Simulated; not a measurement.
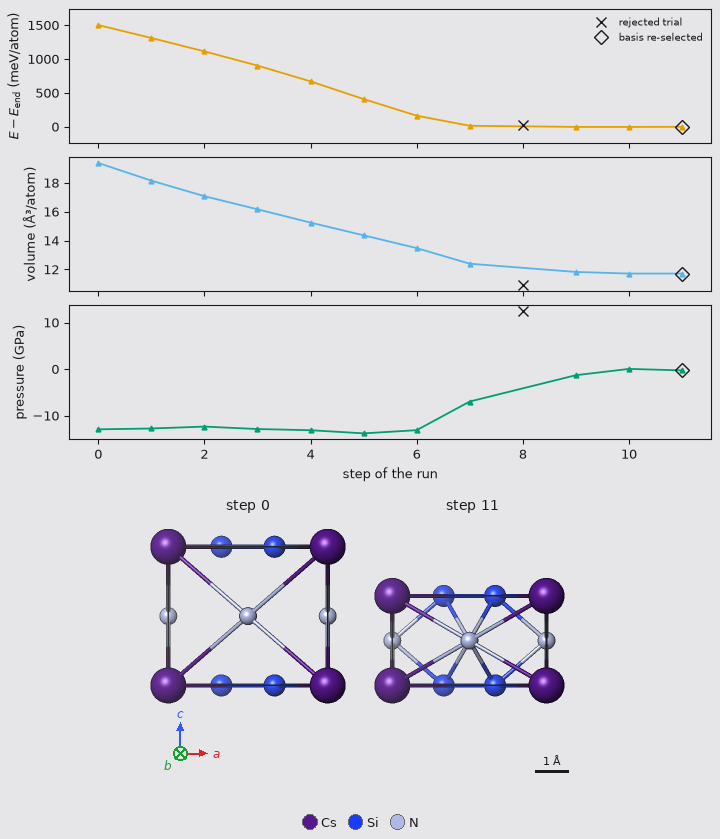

First and last geometry of a relaxation of a crystal of CsSi₂N₃ (a generated structure, set up in P6/mmm) (coarse preliminary run), with the history of the run. A ball-and-stick model of the cell of the calculation, seen along the b axis.

These are results of an electronic-structure code, DFT PBE, scalar-relativistic, plane waves, PAW, not measurements.

Input file:
```yaml
crystal:
  lattice:
    - [5.62690514, 0.0, 0.0]
    - [-2.81345257, 4.87304279, 0.0]
    - [0.0, 0.0, 4.24042647]
  atoms:
    - { symbol: Cs, position: [0.0, 0.0, 0.0] }
    - { symbol: Si, position: [0.66666667, 0.33333333, 0.0] }
    - { symbol: Si, position: [0.33333333, 0.66666667, 0.0] }
    - { symbol: "N", position: [0.5, 0.0, 0.5], spin: 1.0 }
    - { symbol: "N", position: [0.5, 0.5, 0.5], spin: 1.0 }
    - { symbol: "N", position: [0.0, 0.5, 0.5], spin: 1.0 }
basis:
  ecutwfc: 420
kpoints:
  mp_grid: { grid: [6, 6, 4] }
hamiltonian:
  xc: pbe
scf:
  occupations: { method: gaussian, width: 0.1 }
  lower_state_search: "off"
output:
  forces: true
  stress: true
  eigenvalues: true
  populations: true
magnetization:
  spin_polarized: true
relax:
  adjacent_minimum: "off"
  f_tol: 0.04
  max_steps: 70
  cell: { stress_tol: 0.4 }
```

Launched with:
```bash
dft run input.yaml --threads 1 --pin off --max-ram 2560MiB --backend cpu --events-out ev --progress --plain --runs-dir out
```

Q: Read the history and describe the run.

A: It converged. The atoms keep their places relative to the cell (all moves are under 0.005 Å). The volume changes by −39.5 %, with a = b 5.627 → 5.445 Å (−3.2 %), c 4.240 → 2.737 Å (−35.4 %). Among the contacts that change: Cs1–Cs1 4.240 → 2.737 Å, Si2–Si2 4.240 → 2.737 Å, Si2–N4 2.671 → 2.084 Å, Cs1–N4 3.523 → 3.047 Å. Among the angles between lasting bonds that change: Cs1–N4–Cs1 106.0° → 126.6°. The space group stays P6/mmm (No. 191). After 9 accepted moves (11 points after the start) the energy has fallen by 1502 meV per atom. All forces vanish by symmetry, so only the cell relaxes. The pressure goes from −12.92 to −0.27 GPa. The line search rejected the trial step at point 8 of the run, counted from 0. The SCF was repeated once at an unchanged geometry on a basis and grid sized afresh for the cell, which shifted the energy by 2.1 meV per atom at most. The program noted that the starting moments weren't kept. The run may lie on a higher electronic state than the lowest, so the end point isn't shown to be the ground-state structure.

| step | E − E(0), meV/atom | pressure, GPa | volume, Å³/atom | note |
| --- | --- | --- | --- | --- |
| 0 | 0.00 | -12.92 | 19.379 |  |
| 1 | -190.81 | -12.74 | 18.155 |  |
| 2 | -388.68 | -12.33 | 17.077 |  |
| 3 | -598.27 | -12.86 | 16.169 |  |
| 4 | -831.49 | -13.11 | 15.247 |  |
| 5 | -1092.78 | -13.78 | 14.366 |  |
| 6 | -1338.28 | -13.10 | 13.479 |  |
| 7 | -1486.81 | -6.95 | 12.397 |  |
| 8 | -1476.75 | 12.46 | 10.905 | rejected |
| 9 | -1503.59 | -1.30 | 11.827 |  |
| 10 | -1504.29 | 0.05 | 11.715 |  |
| 11 | -1502.15 | -0.27 | 11.715 | same geometry, new basis |

Limits of the set-up: the k-point mesh may be coarse for a cell with partly filled bands.

Time and hardware: the PBE cell relaxation behind this (6 atoms in its input) took 2.8 min (wall time) on one thread of Arm Neoverse V1, with a peak memory of 0.44 GiB. The host was shared, so the time is rough. The program was a development build.
